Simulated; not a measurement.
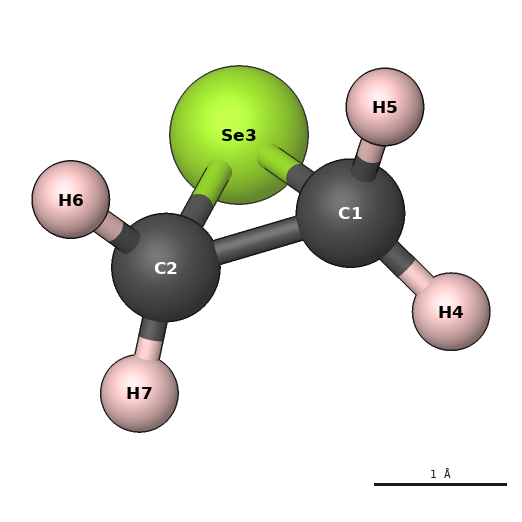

Simulated data, not a measurement (program: the program).

The atoms are numbered. Geometry: moved along internal coordinates away from the minimum.

Which atoms are bonded, and how long are the bonds?

```
  bond  length (Å)   order
 C1–C2       1.467  single
C1–Se3       1.962  single
 C1–H4       1.083  single
 C1–H5       1.083  single
C2–Se3       1.962  single
 C2–H6       1.083  single
 C2–H7       0.996  single
```

Timing: the run behind this (7 atoms in its input) took 2 s of wall time on 2 threads (processor not recorded). The program was a development build.
